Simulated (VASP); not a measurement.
# Vacuum and the quasiparticle gap of a sheet of InTe

Wanted: the quasiparticle gap of a sheet of InTe, and how far the repeats disturb it.

Program: VASP 6.6.1. Level of theory: PBE; plane waves and PAW (In_d, Te), in the first sound run; inputs show where later runs differ. Results are calculated unless marked as measured.

## 1. Starting point

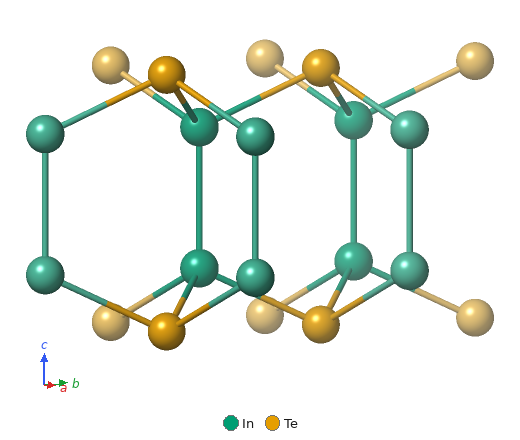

Start, viewed from the side, with the c axis up; indium teal, tellurium orange. 1×2×1 cells are drawn. Some periodic images of atoms are drawn too.

The cell holds 4 atoms: 2 In and 2 Te. Its edges and angles: a = 4.378 Å, b = 4.378 Å, c = 13.000 Å, α = 90.0°, β = 90.0°, γ = 120.0°. Vacuum lies along c.

Coordinates:

```
In Te
1.0
     4.37850    0.00000    0.00000
    -2.18925    3.79189    0.00000
     0.00000    0.00000   13.00000
In Te
2 2
Cartesian
  0.0000 2.5279 7.9200
  0.0000 2.5279 5.0800
  2.1892 1.2640 9.0839
  2.1892 1.2640 3.9161
```

## 2. Relaxation

The atoms are relaxed first inside the given cell, which is kept (ISIF = 2), since band edges depend on the positions.

Contents of INCAR:

```
SYSTEM = InTe
PREC = Accurate
ENCUT = 400
EDIFF = 1E-06
NELM = 100
ISMEAR = 0
SIGMA = 0.05
LREAL = .FALSE.
ALGO = Normal
GGA = PE
NBANDS = 25
LWAVE = .FALSE.
LCHARG = .FALSE.
KPAR = 4
IBRION = 2
NSW = 60
ISIF = 2
EDIFFG = -0.01
```

Contents of POSCAR:

```
InTe
1.0
    4.3784960000      0.0000000000      0.0000000000
   -2.1892480000      3.7918887664      0.0000000000
    0.0000000000      0.0000000000     13.0000000000
In Te
2 2
Direct
    0.3333333333      0.6666666667      0.6092307692
    0.3333333333      0.6666666667      0.3907692308
    0.6666666667      0.3333333333      0.6987618461
    0.6666666667      0.3333333333      0.3012381539
```

Contents of KPOINTS:

```
Automatic mesh
0
Gamma
6 6 1
0 0 0
```

PAW data sets: In_d and Te (PBE family, release 64).

Command:

```bash
mpirun -np 8 vasp_std
```

Output:

```text
[banner, memory and clock lines left out]
running    8 mpi-ranks, on    1 nodes
 distrk:  each k-point on    2 cores,    4 groups
 distr:  one band on    1 cores,    2 groups

 POSCAR found type information on POSCAR InTe
 POSCAR found :  2 types and       4 ions
|                                                                             |
|           W    W    AA    RRRRR   N    N  II  N    N   GGGG   !!!           |
|           W    W   A  A   R    R  NN   N  II  NN   N  G    G  !!!           |
|           W    W  A    A  R    R  N N  N  II  N N  N  G       !!!           |
|           W WW W  AAAAAA  RRRRR   N  N N  II  N  N N  G  GGG   !            |
|           WW  WW  A    A  R   R   N   NN  II  N   NN  G    G                |
|           W    W  A    A  R    R  N    N  II  N    N   GGGG   !!!           |
|                                                                             |
|     For optimal performance we recommend to set                             |
|       NCORE = 2 up to number-of-cores-per-socket                            |
|     NCORE specifies how many cores store one orbital (NPAR=cpu/NCORE).      |
|     This setting can greatly improve the performance of VASP for DFT.       |
|     The default, NCORE=1 might be grossly inefficient on modern             |
|     multi-core architectures or massively parallel machines. Do your        |
|     Unfortunately you need to use the default for GW and RPA                |
|     calculations (for HF NCORE is supported but not extensively tested      |
|     yet).                                                                   |
|                                                                             |

 LDA part: xc-table for (Slater+PW92), standard interpolation
|                                                                             |
|           W    W    AA    RRRRR   N    N  II  N    N   GGGG   !!!           |
|           W    W   A  A   R    R  NN   N  II  NN   N  G    G  !!!           |
|           W    W  A    A  R    R  N N  N  II  N N  N  G       !!!           |
|           W WW W  AAAAAA  RRRRR   N  N N  II  N  N N  G  GGG   !            |
|           WW  WW  A    A  R   R   N   NN  II  N   NN  G    G                |
|           W    W  A    A  R    R  N    N  II  N    N   GGGG   !!!           |
|                                                                             |
|     The number of bands has been changed from the values supplied in        |
|     The orbitals not found in the WAVECAR file will be initialized with     |
|     random numbers, which is usually adequate. For correlated               |
|     calculations, however, you should redo the groundstate calculation.     |
|     I found NBANDS = 25. Now, NBANDS = 26.                                  |
|                                                                             |

 POSCAR, INCAR and KPOINTS ok, starting setup
 FFT: planning ... GRIDC
 FFT: planning ... GRID_SOFT
 FFT: planning ... GRID
 WAVECAR not read
 entering main loop
       N       E                     dE             d eps       ncg     rms          rms(c)
DAV:   1     0.280867517637E+03    0.28087E+03   -0.14333E+04   388   0.110E+03
DAV:   2     0.149893261174E+02   -0.26588E+03   -0.26156E+03   394   0.299E+02
DAV:   3    -0.116639117464E+02   -0.26653E+02   -0.26537E+02   488   0.122E+02
DAV:   4    -0.126989548443E+02   -0.10350E+01   -0.10340E+01   464   0.274E+01
DAV:   5    -0.127263444135E+02   -0.27390E-01   -0.27389E-01   580   0.402E+00    0.811E+00
DAV:   6    -0.125265174277E+02    0.19983E+00   -0.34051E-01   488   0.766E+00    0.505E+00
DAV:   7    -0.125007959404E+02    0.25721E-01   -0.31966E-01   516   0.402E+00    0.982E-01
DAV:   8    -0.124971536382E+02    0.36423E-02   -0.26391E-02   484   0.177E+00    0.759E-01
DAV:   9    -0.124979398088E+02   -0.78617E-03   -0.58896E-03   448   0.473E-01    0.185E-01
DAV:  10    -0.124981952570E+02   -0.25545E-03   -0.52546E-04   504   0.185E-01    0.578E-02
DAV:  11    -0.124982915462E+02   -0.96289E-04   -0.16497E-04   392   0.570E-02    0.324E-02
DAV:  12    -0.124983040383E+02   -0.12492E-04   -0.40046E-05   384   0.289E-02    0.896E-03
DAV:  13    -0.124982964919E+02    0.75464E-05   -0.16577E-05   324   0.226E-02    0.354E-03
DAV:  14    -0.124982942254E+02    0.22665E-05   -0.19819E-06   382   0.947E-03    0.371E-03
DAV:  15    -0.124982944432E+02   -0.21779E-06   -0.10018E-06   270   0.569E-03
   1 F= -.12498294E+02 E0= -.12498294E+02  d E =-.124983E+02
 curvature:   0.00 expect dE= 0.000E+00 dE for cont linesearch  0.000E+00
 trial: gam= 0.00000 g(F)=  0.250E+00 g(S)=  0.000E+00 ort = 0.000E+00 (trialstep = 0.100E+01)
 search vector abs. value=  0.250E+00
 bond charge predicted
       N       E                     dE             d eps       ncg     rms          rms(c)
DAV:   1    -0.125493956388E+02   -0.51101E-01   -0.36129E+01   432   0.327E+01    0.193E+00
DAV:   2    -0.126630448090E+02   -0.11365E+00   -0.12162E+00   514   0.768E+00    0.589E-01
DAV:   3    -0.126629217217E+02    0.12309E-03   -0.18241E-02   480   0.120E+00    0.478E-01
DAV:   4    -0.126625837595E+02    0.33796E-03   -0.18030E-03   482   0.379E-01    0.232E-01
DAV:   5    -0.126625929707E+02   -0.92112E-05   -0.50627E-04   450   0.197E-01    0.533E-02
DAV:   6    -0.126625988900E+02   -0.59193E-05   -0.52267E-05   456   0.431E-02    0.260E-02
DAV:   7    -0.126625998262E+02   -0.93617E-06   -0.46261E-06   410   0.142E-02
   2 F= -.12662600E+02 E0= -.12662600E+02  d E =-.164305E+00
[...]
3 F= -.12676335E+02 E0= -.12676335E+02  d E =-.178041E+00
[...]
4 F= -.12706420E+02 E0= -.12706420E+02  d E =-.300846E-01
[...]
5 F= -.12753626E+02 E0= -.12753626E+02  d E =-.772905E-01
[...]
6 F= -.12756418E+02 E0= -.12756418E+02  d E =-.800829E-01
[...]
7 F= -.12756458E+02 E0= -.12756458E+02  d E =-.801229E-01
 curvature:  -3.43 expect dE=-0.105E-03 dE for cont linesearch -0.112E-07
 ZBRENT: bracketing found
 ZBRENT: accuracy reached
 trial: gam=-0.00933 g(F)=  0.305E-04 g(S)=  0.000E+00 ort =-0.108E-04 (trialstep = 0.193E+01)
 search vector abs. value=  0.338E-04
 bond charge predicted
       N       E                     dE             d eps       ncg     rms          rms(c)
DAV:   1    -0.127564261387E+02    0.32237E-04   -0.18622E-02   378   0.675E-01    0.415E-02
DAV:   2    -0.127564743922E+02   -0.48254E-04   -0.51093E-04   548   0.172E-01    0.109E-02
DAV:   3    -0.127564750720E+02   -0.67981E-06   -0.51389E-06   380   0.151E-02
   8 F= -.12756475E+02 E0= -.12756475E+02  d E =-.170719E-04
 trial-energy change:   -0.000017  1 .order   -0.000015   -0.000059    0.000030
 step:   1.2846(harm=  1.2846)  dis= 0.00084  next Energy=   -12.756478 (dE=-0.197E-04)
 reached required accuracy - stopping structural energy minimisation
```

It took 85 s on 8 MPI ranks of AMD EPYC 7R13 (Zen 3), shared host; peak memory 1.6 GiB; 9.3 min of CPU time.

The logs omit lines about the potential files and the build; timing stands in the text.

OUTCAR, selected parts (step 2):

```text
ion  position               nearest neighbor table
   1  0.333  0.667  0.609-   3 2.78   3 2.78   3 2.78   2 2.84
   2  0.333  0.667  0.391-   4 2.78   4 2.78   4 2.78   1 2.84
   3  0.667  0.333  0.699-   1 2.78   1 2.78   1 2.78
   4  0.667  0.333  0.301-   2 2.78   2 2.78   2 2.78

  LATTYP: Found a hexagonal cell.
 ALAT       =     4.3784960000
 C/A-ratio  =     2.9690560412

 Subroutine GETGRP returns: Found 12 space group operations
 (whereof 12 operations were pure point group operations)

The static configuration has the point symmetry D_3h.

 Found      7 irreducible k-points:

   k-points           NKPTS =      7   k-points in BZ     NKDIM =      7   number of bands    NBANDS=     26

   dimension x,y,z NGX =    30 NGY =   30 NGZ =   90
   dimension x,y,z NGXF=    60 NGYF=   60 NGZF=  180

   ENCUT  =  400.0 eV  29.40 Ry    5.42 a.u.   7.14  7.14 21.20*2*pi/ulx,y,z

   NELECT =      38.0000    total number of electrons

 k-points in reciprocal lattice and weights: Automatic mesh
   0.00000000  0.00000000  0.00000000       0.028
   0.16666667  0.00000000  0.00000000       0.167
   0.33333333  0.00000000  0.00000000       0.167
   0.50000000  0.00000000  0.00000000       0.083
   0.16666667  0.16666667  0.00000000       0.167
   0.33333333  0.16666667  0.00000000       0.333
   0.33333333  0.33333333  0.00000000       0.056

 average (electrostatic) potential at core
       1 -99.8816       2 -99.8816       3 -92.7232       4 -92.7232

 E-fermi :   1.1119

 k-point     1 :       0.0000    0.0000    0.0000
  band No.  band energies     occupation
    ...
     15       0.4859      2.00000
     16       0.4859      2.00000
     17       0.5938      2.00000
     18       0.5938      2.00000
     19       0.8267      2.00000
     20       2.2657      0.00000
     21       3.1245      0.00000
     22       4.6590      0.00000
     23       4.6590      0.00000
     24       5.6334      0.00000
    ...

 k-point     2 :       0.1667    0.0000    0.0000
  band No.  band energies     occupation
    ...
     15      -0.6921      2.00000
     16      -0.4131      2.00000
     17       0.1648      2.00000
     18       0.3105      2.00000
     19       0.8625      2.00000
     20       3.0566      0.00000
     21       3.5558      0.00000
     22       4.5742      0.00000
     23       4.9732      0.00000
     24       5.3405      0.00000
    ...

 k-point     3 :       0.3333    0.0000    0.0000
  band No.  band energies     occupation
    ...
     15      -1.5628      2.00000
     16      -0.6487      2.00000
     17      -0.3418      2.00000
     18      -0.1500      2.00000
     19       0.4078      2.00000
     20       2.7821      0.00000
     21       3.0136      0.00000
     22       4.8284      0.00000
     23       4.9424      0.00000
     24       5.2149      0.00000
    ...

  Total        0.0548466      0.0548466     -0.0866680      0.0000000      0.0000000     -0.0000000
  in kB        0.4071328      0.4071328     -0.6433470      0.0000000      0.0000000     -0.0000000
  external PRESSURE =       0.0569729 kB  Pullay stress =       0.0000000 kB

  energy-cutoff  :      400.00
  volume of cell :      215.84
      direct lattice vectors                 reciprocal lattice vectors
     4.378496000  0.000000000  0.000000000     0.228388926  0.131860408  0.000000000
    -2.189248000  3.791888766  0.000000000     0.000000000  0.263720816  0.000000000
     0.000000000  0.000000000 13.000000000     0.000000000  0.000000000  0.076923077

 POSITION                                       TOTAL-FORCE (eV/Angst)
 -----------------------------------------------------------------------------------
     -0.00000      2.52793      7.91242         0.000000      0.000000     -0.007342
     -0.00000      2.52793      5.08758         0.000000      0.000000      0.007342
      2.18925      1.26396      9.29994         0.000000     -0.000000      0.004599
      2.18925      1.26396      3.70006        -0.000000     -0.000000     -0.004599
 -----------------------------------------------------------------------------------
    total drift:                               -0.000000      0.000000     -0.000000

  FREE ENERGIE OF THE ION-ELECTRON SYSTEM (eV)
  ---------------------------------------------------
  free  energy   TOTEN  =       -12.7564750720 eV

  energy  without entropy=      -12.7564750720  energy(sigma->0) =      -12.75647507

 reached required accuracy - stopping structural energy minimisation

[... 3 further parts left out ...]
```

CONTCAR:

```
InTe
   1.00000000000000
     4.3784960000000002    0.0000000000000000    0.0000000000000000
    -2.1892480000000001    3.7918887664000001    0.0000000000000000
     0.0000000000000000    0.0000000000000000   13.0000000000000000
  In              Te
     2     2
Direct
     0.3333333332999970    0.6666666667000030    0.6086473761638503
     0.3333333332999970    0.6666666667000030    0.3913526238361498
     0.6666666667000030    0.3333333332999970    0.7153801800429602
     0.6666666667000030    0.3333333332999970    0.2846198199570398
```

The run keeps the 12 symmetry operations of its start, so it cannot find a distortion of lower symmetry.

The steps of the relaxation:

```csv
step,energy less that of the first step (eV),largest force (eV/Å)
1,0.0000,1.1425
2,-0.1643,0.6097
3,-0.1780,0.4068
4,-0.2081,0.3197
5,-0.2553,0.0709
6,-0.2581,0.0219
7,-0.2582,0.0160
8,-0.2582,0.0073
```

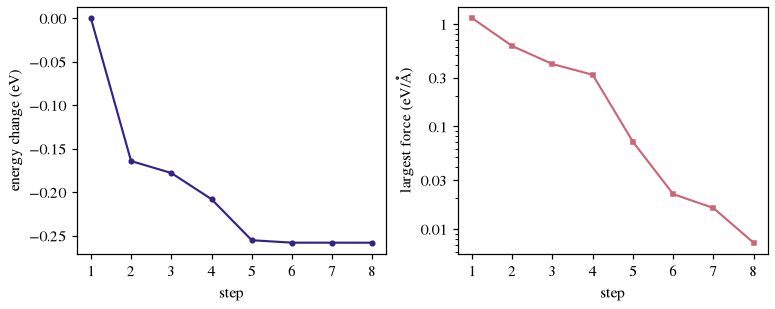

Energy and largest force along the relaxation.

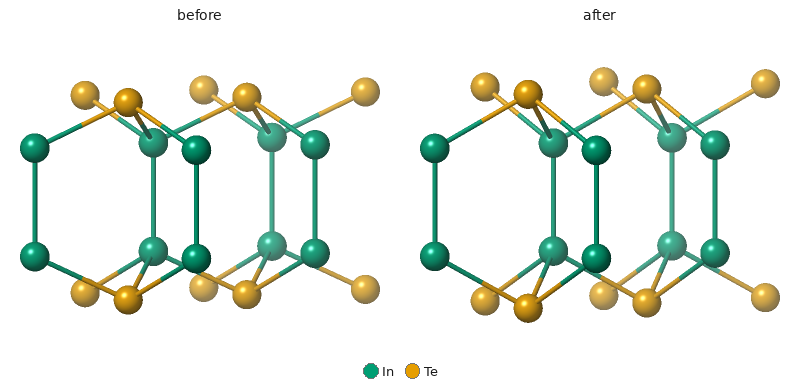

The structure before and after the relaxation, drawn at the same scale.

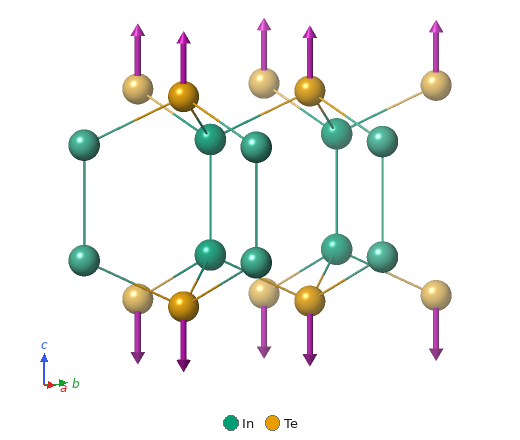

Displacements in the relaxation, exaggerated; the longest in the cell stands for 0.22 Å. 1×2×1 cells are drawn. Some periodic images of atoms are drawn too.

The atoms that moved most (Å):

```csv
atom,dx,dy,dz,length
Te3,0.000,0.000,0.216,0.216
Te4,0.000,0.000,-0.216,0.216
In1,0.000,0.000,-0.008,0.008
In2,0.000,0.000,0.008,0.008
```

Final coordinates:

```xyz
4
Lattice="4.3785 0.0000 0.0000 -2.1892 3.7919 0.0000 0.0000 0.0000 13.0000" Properties=species:S:1:pos:R:3
In    0.0000    2.5279    7.9124
In    0.0000    2.5279    5.0876
Te    2.1892    1.2640    9.2999
Te    2.1892    1.2640    3.7001
```

This step gave:

| Property | Result |
| --- | --- |
| free energy (TOTEN) | -12.76 eV |
| Fermi energy | 1.112 eV |

At PBE, with these data sets, the largest force is down to 0.0073 eV/Å.

(Part 1 of 5 ends here.)

[Lines on the potential files, build, host, timing and source positions are cut from VASP's logs without a mark.]

[Logs are printed without paths, hosts, clocks, repeated set-up lines and the standing remarks that a program may print on its own settings, such as how far it seeks lower states.]

[Hosts, paths, dates, database ids (printed as entryN), source tags and the programs' standing remarks are cut or masked in the printed files.]

[Pressures printed for these runs are not shown converged in the cutoff: they can be off by several GPa and have the wrong sign.]

[In band tables of VASP the shares of atoms and orbitals are scaled to a sum of 1 inside the atoms' spheres.]
